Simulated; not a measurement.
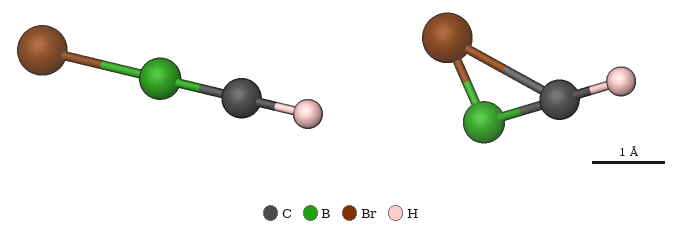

Two geometries of CHBBr (charge −1), drawn at one scale. One is the start of a relaxation, the other its converged end. The picture is a ball-and-stick view, seen at a tilt.

Level of theory: RKS PBE-D4/def2-SVPD. Settings: force threshold 0.03 eV/Å; at most 250 steps.

Q: Which of the two is the end point?

A: The left one is the relaxed one. It is one of the separated reactants of a reaction. The energy falls by 1593.0 kJ/mol in 9 geometry steps. Largest force component: 61 eV/Å at the start, 0.029 eV/Å at the end. The largest move after the best rigid fit is that of the Br atom, 1.10 Å. By element the largest moves are Br 1.10 Å, B 0.70 Å, H 0.60 Å, C 0.36 Å. Some distances before and after: Br–C 1.950 → 3.263 Å, B–Br 1.281 → 1.930 Å, B–C 1.313 → 1.334 Å, C–H 1.070 → 1.087 Å. Bonds break, among them: Br–C (1.95 → 3.26 Å). Bond angles that change, for instance: C–B–Br 97.5° → 179.9°.

The run behind this (4 atoms in its input) needed 13 s of wall time on 2 threads of Intel Xeon Platinum 8375C. Command: `dft run in.yaml --threads 2 --pin off --events-out ev --progress --plain --max-ram 4352MiB`. The host was shared, so the time is rough. The program was a development build.
